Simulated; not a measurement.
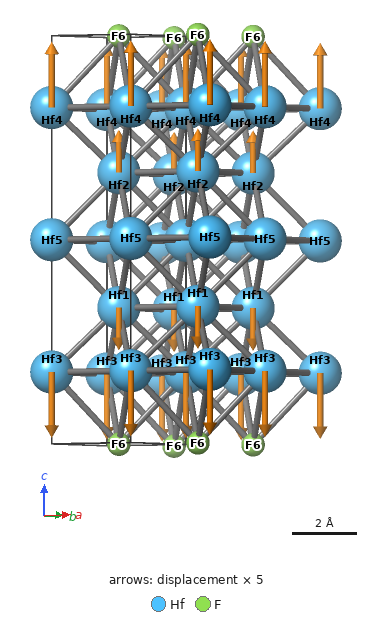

This is a relaxation of a crystal of Hf₅F (a generated structure, set up in P4/mmm) (coarse preliminary run). The starting structure is drawn; orange arrows show the displacements (the part carried along by the change of the cell is left out), magnified 5 times.

Style: ball-and-stick. Shown: the cell of the calculation, repeated 2 × 2 × 1 with one cell outlined, from a free direction.

Theory: DFT PBE, scalar-relativistic, plane waves, PAW.

The input:
```yaml
crystal:
  lattice:
    - [3.01832237, 0.0, 0.0]
    - [0.0, 3.01832237, 0.0]
    - [0.0, 0.0, 12.78551638]
  atoms:
    - { symbol: Hf, position: [0.5, 0.5, 0.33448228] }
    - { symbol: Hf, position: [0.5, 0.5, 0.66551772] }
    - { symbol: Hf, position: [0.0, 0.0, 0.1759868] }
    - { symbol: Hf, position: [0.0, 0.0, 0.8240132] }
    - { symbol: Hf, position: [0.0, 0.0, 0.5] }
    - { symbol: F, position: [0.5, 0.5, 0.0] }
basis:
  ecutwfc: 420
kpoints:
  mp_grid: { grid: [6, 6, 2] }
hamiltonian:
  xc: pbe
scf:
  occupations: { method: gaussian, width: 0.1 }
  lower_state_search: "off"
output:
  forces: true
  stress: true
  eigenvalues: true
relax:
  adjacent_minimum: "off"
  f_tol: 0.04
  max_steps: 70
  cell: { stress_tol: 0.4 }
```

Run as
```bash
dft run input.yaml --threads 1 --pin off --max-ram 2560MiB --backend cpu --events-out ev --progress --plain --runs-dir out
```

Which element moves most?

Answer. Hafnium: up to 0.41 Å, against 0.00 Å for fluorine.

What happened in the run?

Answer. The largest moves relative to the cell, 0.41 Å, are those of Hf3 and Hf4. Hf3 goes along −c. F stays in place. The volume changes by +4.7 %, with a = b 3.018 → 3.108 Å (+3.0 %), c 12.786 → 12.632 Å (−1.2 %). Among the contacts that change: Hf3–F6 3.101 → 2.847 Å, Hf1–Hf5 3.006 → 3.224 Å, Hf1–Hf3 2.943 → 3.072 Å, Hf1–Hf1 3.018 → 3.108 Å. The space group stays P4/mmm (No. 123). The energy falls by 164 meV per atom in 5 accepted moves (6 points after the start). Largest force component: 1.9 eV/Å at the start, 0.018 eV/Å at the end. The pressure goes from 11.43 to −0.03 GPa. At 1 point the geometry stayed and the basis and grid were re-selected for the new cell (energy shift of 1.3 meV per atom at most each time).

The PBE cell relaxation behind this (6 atoms in its input) took 1.9 min (wall time) on one thread of Arm Neoverse V1, with a peak memory of 0.47 GiB. The host was shared, so the time is rough. The program was a development build.
